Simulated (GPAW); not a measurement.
## H2 in line between two Ni chains: current against bias, fitted and tested on a withheld row

System: H2 in line between two Ni chains, 14 Ni and 2 H in the cell. Cell as run: a = 9.000, b = 9.000, c = 31.558 Å, angles 90.0, 90.0, 90.0°, 16 atoms. From the study “H2 in line between two Ni chains: converging a transmission”.

Method: GPAW LCAO, PAW setups; Landauer transmission from Green's functions with principal layers (ASE), zero bias; GPAW LCAO, PAW setups; Landauer transmission from Green's functions with principal layers (ASE), zero bias (GPAW 26.7.0). Settings shared by all rows: szp(dzp) basis, LDA, grid spacing 0.18 Å, smearing width 0.1 eV, energies (-2, 2, 0.05) eV, broadening 0.0001 eV, 1×1×3 SCF mesh, 11 k-points along the leads, period 10.8 Å, temperature 300 K, collinear spin, starting moments on Ni, summing to 14 μB. The geometry was built from estimated bond lengths and not relaxed, so the numbers describe this model structure. The currents use the zero-bias T(E) throughout, which holds only while the bias is small against the distance to the nearest feature. One magnetic start was tried; another order may lie lower.

Current through one cell, from the zero-bias transmission. not self-consistent under bias; the bias window is split evenly.

Computed values, one withheld:

```csv
bias (V),current (μA)
0.1,8.0
0.2,15.9
0.5,39.3
1,76.2
1.5,?
2,153.6
```

Q: Fit the rows given and predict the current at bias = 1.5 V.

**Law.** With a transmission fixed at zero bias and a window split evenly, the current is odd in the bias: the first term is the conductance and the next ones follow the change of the transmission across the window. In symbols, I = c1 V + c3 V³ + c5 V⁵, with current in μA.

**Fit.** Least squares on 5 rows gives c1 = 79.662, c3 = -4.3795 and c5 = 0.91603.

```csv
bias (V),computed,fit,computed − fit
0.1,8.0,7.96,0.04
0.2,15.9,15.90,0.00
0.5,39.3,39.31,-0.01
1,76.2,76.20,0.00
2,153.6,153.60,0.00
```

In this fit the linear term is a conductance of 1.03 G₀ (G₀ = 77.48 μS).

**Prediction.** At bias = 1.5 V the law predicts 111.67 μA. The computed value is 112.0 μA, 0.33 above the prediction (0.3 % of it). The row lies between fitted rows, so this is an interpolation. The miss is 18 times the rms residual of the fit, 0.02.

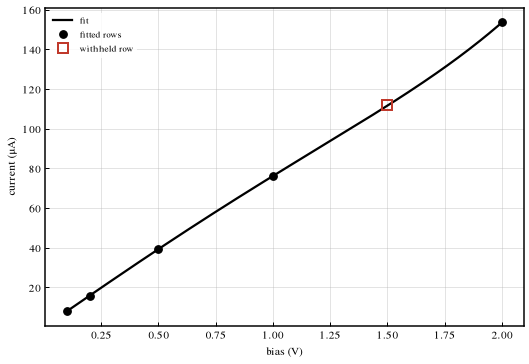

The rows, the fitted law and the withheld row.

Cost of the run (GPAW, transmission, LDA, LCAO, spin-polarised, Ni7H, 16 atoms, k-mesh 1×1×3, basis szp(dzp), transverse mesh 1×1): 5.7 min of wall time on 1 thread of Intel Xeon 6975P-C (Granite Rapids), shared host.

[Logs are printed without paths, hosts, clocks, repeated set-up lines and the standing remarks that a program may print on its own settings, such as how far it seeks lower states.]

[Hosts, paths, dates, database ids (printed as entryN), source tags and the programs' standing remarks are cut or masked in the printed files.]
